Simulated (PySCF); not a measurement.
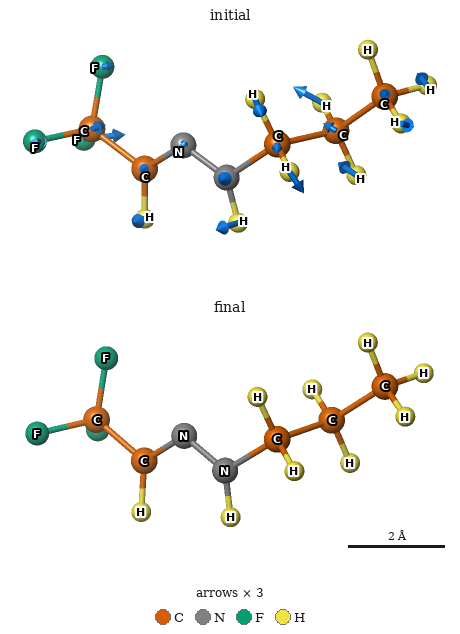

The structure of C$_{5}$H$_{9}$F$_{3}$N$_{2}$ before (top) and after (bottom) a relaxation, at one scale. The blue arrows give the displacements, magnified 3 times.

The picture is a ball-and-stick view, seen at a tilt.

The start comes from GFN2-xTB. Its atoms were then displaced at random by about 0.01 Å.

Level of theory: PBE0-D3(BJ)/def2-SVP geometry optimisation, gas phase (PySCF 2.14.0, density-fitted response routines). 

**What changed between the two?**

Over 22 geometry steps the energy falls by 4.47 kcal/mol. The largest move after the best rigid fit is that of an F atom, 0.30 Å. By element the largest moves are F 0.30 Å, H 0.26 Å, N 0.14 Å, C 0.13 Å. Some distances before and after: N–N 1.265 → 1.310 Å, C–N 1.485 → 1.442 Å, C–H 1.065 → 1.103 Å, C–C 1.490 → 1.520 Å. Among the angles between lasting bonds that change: N–N–H 122.7° → 118.9°, C–N–H 114.7° → 118.1°, H–C–H 110.1° → 106.9°. The run took 3.3 min on 1 thread of AMD EPYC 9R45 96-Core Processor (shared host).
